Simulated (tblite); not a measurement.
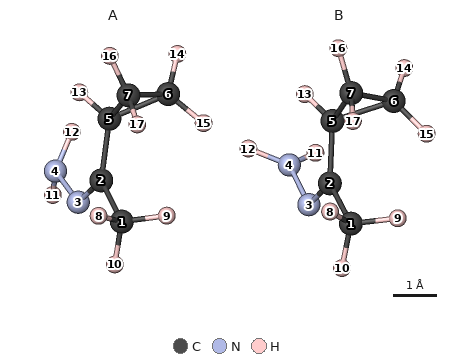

Two geometries of C5H10N2, drawn at one scale. One is the start of a relaxation, the other its converged end. The picture is a ball-and-stick view, seen from a free direction.

Level of theory: GFN2-xTB geometry optimisation, gas phase (tblite 0.8.0). 

Q: Which one is relaxed?

A: Structure A is the relaxed one. The energy falls by 1.246 eV in 99 geometry steps. The largest move after the best rigid fit is that of H11, 1.32 Å. Largest moves by element: H 1.32 Å, N 0.24 Å, C 0.16 Å. Among the contacts that change: C2–N3 1.319 → 1.271 Å, C7–H16 1.121 → 1.080 Å, N3–N4 1.400 → 1.360 Å, C1–H9 1.123 → 1.089 Å. Among the angles between lasting bonds that change: C2–C5–C6 110.8° → 120.7°, N3–N4–H11 119.4° → 109.8°, C2–N3–N4 115.5° → 123.5°.

The GFN2-xTB geometry optimisation behind this (17 atoms in its input) took 0.53 s of wall time on one thread of Arm Neoverse V1, with a peak memory of 0.18 GiB. The host was shared with other jobs, which can slow a run.
